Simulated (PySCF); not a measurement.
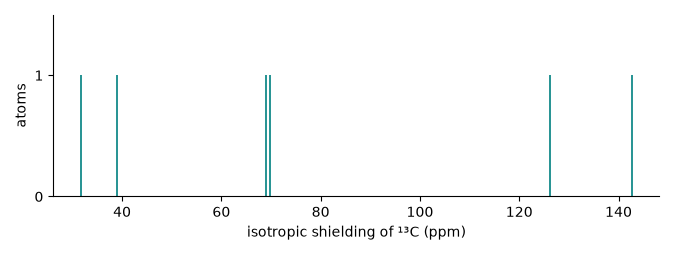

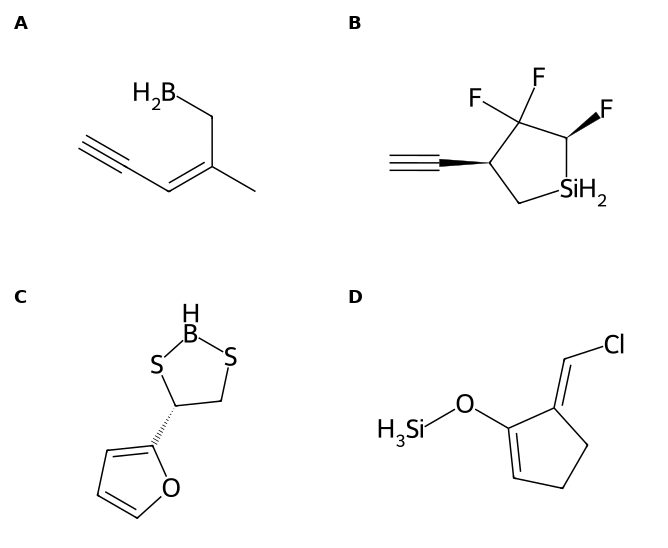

The sticks are computed shieldings of one of the molecules, for one fixed geometry (GFN2-xTB) with near-equal lines merged to their mean. Low shielding means a high chemical shift. Method: GIAO PBE0/pcSseg-1 NMR shielding, non-relativistic, gas phase (PySCF 2.14.0).

Match the spectrum to a structure.

C, `B1SC[C@H](c2ccco2)S1`. Its 6 C atoms give lines at 31.7, 38.9, 68.9, 69.8, 126.2, 142.7 ppm.

The geometry is semi-empirical. Around B, Si such bond lengths and angles can be off by a tenth of an ångström or more and by several degrees, and values that hang on the shape move with them.

Time and hardware: 4 timed runs behind this (PBE0/pcSseg-1 NMR shielding; inputs of 16 to 18 atoms) took 21 to 49 s of wall time each, on one thread of Arm Neoverse V1. The hosts were shared, so the times are rough.
